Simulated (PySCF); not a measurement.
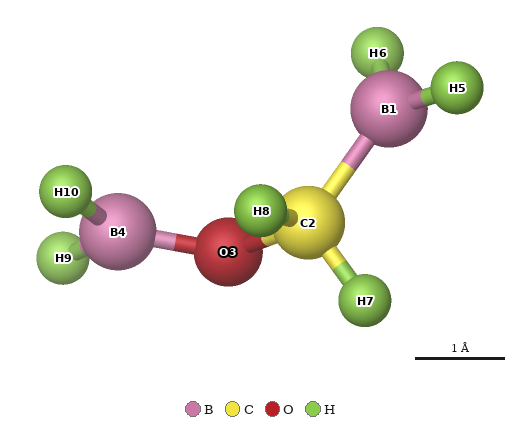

Fig. 1: The input geometry (ball-and-stick view, seen at a tilt; atoms are numbered from 1 in the order of the input).

## Run report: CH6B2O, geometry relaxation

CH6B2O, SMILES BCOB, computed with PBE0-D3(BJ)/def2-SVP geometry optimisation, gas phase (PySCF 2.14.0).

The program's output
```
step   0  E = -166.29021358  max force = 0.069829
step   1  E = -166.29836588  max force = 0.016789
step   2  E = -166.29919386  max force = 0.005573
step   3  E = -166.29926911  max force = 0.001554
step   4  E = -166.29930129  max force = 0.001364
step   5  E = -166.29930910  max force = 0.000250
optimisation converged
```

Trajectory as extended XYZ (Å, eV, eV/Å), 6 frames, from step=0 to step=5
```
10
Properties=species:S:1:pos:R:3:forces:R:3 step=0 energy=-4524.98719
B     1.6759   -0.1008    0.4076   -2.2850   0.8628  -0.7551
C     0.4203   -0.0296   -0.5737    0.4630   0.7028   0.6359
O    -0.7081    0.7274   -0.1303    3.5907   0.9996  -1.2454
B    -1.7778    0.2158    0.3304   -3.2321  -0.7401   1.2608
H     2.6053   -0.6536    0.0358    1.4413  -0.8906  -0.4869
H     1.6062    0.4364    1.4496    0.1046   0.2643   0.7980
H     0.7335    0.4000   -1.5393    0.1489  -0.0048  -0.0934
H     0.1253   -1.0522   -0.7975   -0.2455  -0.7198  -0.1700
H    -2.6212    0.9923    0.7044   -0.1603   0.1182   0.0886
H    -2.0090   -0.9565    0.3864    0.1744  -0.5923  -0.0326
10
Properties=species:S:1:pos:R:3:forces:R:3 step=1 energy=-4525.20903
B     1.7170    0.1413    0.2348    0.1244  -0.4950   0.1609
C     0.3907   -0.0658   -0.5464   -0.1527   0.0041  -0.2464
O    -0.7210    0.6482   -0.0577   -0.8633  -0.1952   0.4551
B    -1.8445    0.0794    0.4502    0.8325   0.3258  -0.3716
H     2.7172   -0.4120   -0.1855   -0.1461   0.1762   0.0188
H     1.7489    0.7570    1.2720    0.0533   0.1207  -0.0706
H     0.5812    0.2799   -1.5828    0.0361  -0.0120  -0.0654
H     0.1552   -1.1495   -0.6686    0.1504   0.1290   0.1217
H    -2.6966    0.8239    0.8640   -0.0340   0.0598  -0.0004
H    -1.9531   -1.1265    0.4720   -0.0007  -0.1134  -0.0023
10
Properties=species:S:1:pos:R:3:forces:R:3 step=2 energy=-4525.23156
B     1.7091    0.1167    0.2498    0.0303   0.0030  -0.0438
C     0.3808   -0.0530   -0.5417    0.0175   0.0263  -0.0818
O    -0.7310    0.6631   -0.0479   -0.2785  -0.1541   0.1387
B    -1.8358    0.0747    0.4455    0.2866   0.1901  -0.1801
H     2.6994   -0.4231   -0.1903   -0.0412  -0.0132   0.0329
H     1.7707    0.7752    1.2591    0.0095  -0.0058   0.0062
H     0.5821    0.2800   -1.5823   -0.0161   0.0045   0.0460
H     0.1496   -1.1343   -0.6462    0.0250  -0.0179   0.0377
H    -2.7011    0.8139    0.8488   -0.0323  -0.0275   0.0284
H    -1.9287   -1.1373    0.4574   -0.0007  -0.0054   0.0158
10
Properties=species:S:1:pos:R:3:forces:R:3 step=3 energy=-4525.23361
B     1.7071    0.1175    0.2509   -0.0278   0.0404  -0.0202
C     0.3785   -0.0441   -0.5418    0.0320   0.0380  -0.0140
O    -0.7354    0.6738   -0.0522   -0.0564   0.0100   0.0113
B    -1.8331    0.0812    0.4339    0.0799  -0.0484   0.0217
H     2.6840   -0.4464   -0.1820    0.0144  -0.0247   0.0095
H     1.7809    0.7836    1.2544    0.0029  -0.0085   0.0041
H     0.5808    0.2795   -1.5838   -0.0202   0.0047   0.0161
H     0.1498   -1.1269   -0.6307   -0.0040  -0.0272   0.0098
H    -2.7164    0.7910    0.8541    0.0201   0.0248  -0.0337
H    -1.9011   -1.1333    0.4493   -0.0410  -0.0090  -0.0046
10
Properties=species:S:1:pos:R:3:forces:R:3 step=4 energy=-4525.23448
B     1.7089    0.1239    0.2487   -0.0294   0.0027   0.0155
C     0.3790   -0.0409   -0.5404    0.0228   0.0162   0.0000
O    -0.7376    0.6710   -0.0482    0.0701  -0.0010  -0.0152
B    -1.8310    0.0736    0.4354   -0.0671  -0.0023   0.0052
H     2.6820   -0.4501   -0.1793    0.0212  -0.0052  -0.0052
H     1.7853    0.7883    1.2531    0.0025   0.0049  -0.0037
H     0.5747    0.2825   -1.5828   -0.0107  -0.0018  -0.0108
H     0.1557   -1.1259   -0.6239    0.0012  -0.0095  -0.0022
H    -2.7101    0.7944    0.8451   -0.0107  -0.0150   0.0085
H    -1.9118   -1.1407    0.4444    0.0002   0.0110   0.0078
10
Properties=species:S:1:pos:R:3:forces:R:3 step=5 energy=-4525.23470
B     1.7097    0.1241    0.2492   -0.0063   0.0030   0.0063
C     0.3805   -0.0424   -0.5404    0.0023   0.0065  -0.0097
O    -0.7364    0.6688   -0.0479    0.0129  -0.0046   0.0084
B    -1.8332    0.0741    0.4347   -0.0058   0.0018  -0.0088
H     2.6863   -0.4463   -0.1779    0.0007  -0.0010  -0.0002
H     1.7839    0.7895    1.2531    0.0011   0.0031  -0.0008
H     0.5745    0.2817   -1.5832   -0.0047  -0.0043  -0.0010
H     0.1579   -1.1277   -0.6252    0.0021  -0.0028   0.0025
H    -2.7123    0.7939    0.8459   -0.0021  -0.0020   0.0003
H    -1.9158   -1.1398    0.4440   -0.0001   0.0003   0.0030
```

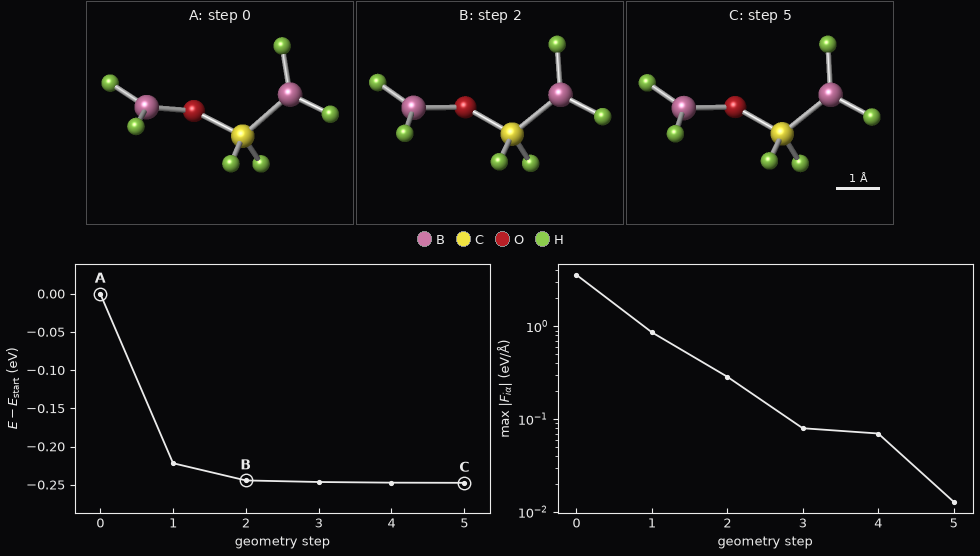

Fig. 2: Frames of the relaxation (ball-and-stick view, seen at a tilt) above the curves, on which the letters mark them (steps are counted from 0).

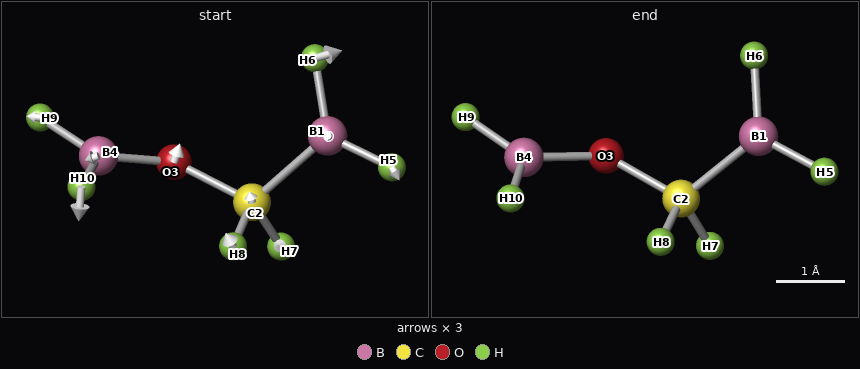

Fig. 3: Before (left) and after (right) the relaxation, at one scale (ball-and-stick view, seen at a tilt). The white arrows give the displacements, magnified 3 times. The atom that moves furthest after the best rigid fit is H10 (0.19 Å). Largest moves by element: H 0.19 Å, O 0.10 Å, B 0.07 Å, C 0.06 Å. Among the contacts that change: O3–B4 1.272 → 1.338 Å, B1–H5 1.144 → 1.209 Å, B1–C2 1.595 → 1.555 Å, B1–H6 1.174 → 1.207 Å. Among the angles that change: O3–B4–H10 125.0° → 120.1°, H9–B4–H10 118.8° → 122.8°, C2–B1–H6 118.6° → 122.3°. Over 5 geometry steps the energy falls by 0.248 eV. Largest force component: 3.6 eV/Å at the start, 0.013 eV/Å at the end. (Atoms are counted from 1 in the order of the input.)

This output came from the following input.

Input
```
{"job": {"xc": "PBE0", "basis": "def2-SVP", "d3": "d3bj", "grid": 1, "shake": 0.01, "kind": "geom"}, "charge": 0, "multiplicity": 1}
B      1.675890    -0.100840     0.407600
C      0.420310    -0.029640    -0.573700
O     -0.708110     0.727350    -0.130250
B     -1.777790     0.215850     0.330400
H      2.605330    -0.653650     0.035760
H      1.606180     0.436440     1.449570
H      0.733460     0.400010    -1.539340
H      0.125330    -1.052250    -0.797520
H     -2.621170     0.992330     0.704390
H     -2.009000    -0.956530     0.386360
```

The first line tells a small driver script what to run in PySCF; the rest is the geometry in Å.

Run as:
```bash
OMP_NUM_THREADS=1 python <driver script> task.json out
```

Summary

| quantity | value |
| --- | --- |
| outcome | converged |
| total energy | −166.299309 hartree |
| dipole moment | 1.71 D |
| point group | C1 |
| hardware | 1 CPU thread, shared host |
| wall time | 13 s |
| peak memory | 0.35 GiB |

Hardware used: one thread of Arm Neoverse V1. The machine was shared with other jobs.
